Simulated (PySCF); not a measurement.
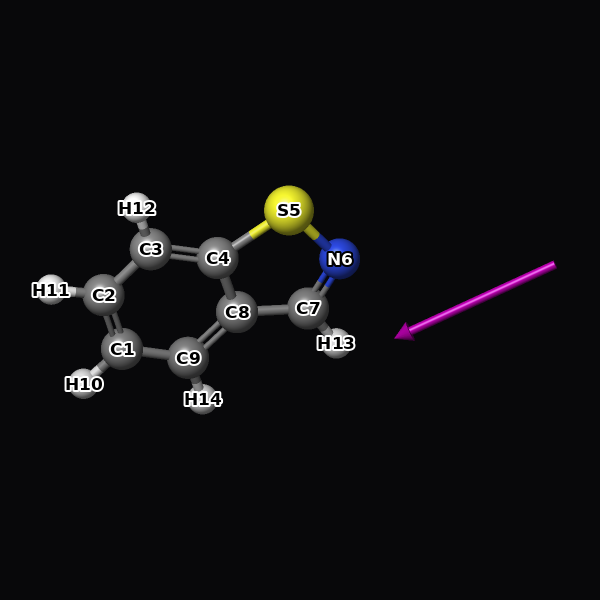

The arrow beside the molecule shows the direction of the dipole moment, from the negative to the positive end (its length means nothing). The geometry was computed by an optimisation with GFN2-xTB. No frequency run is at hand to confirm it as a minimum. Method: PBE0/def2-SVPD, gas phase (PySCF 2.14.0).

Question: How large is the dipole moment?

Answer: 2.73 D; it points from the side of N6 to the side of H10 (the outermost atoms at the two ends).

Run time: the TDDFT PBE0/def2-SVPD run behind this (14 atoms in its input) took 46 s (wall time) on one thread (processor not recorded).
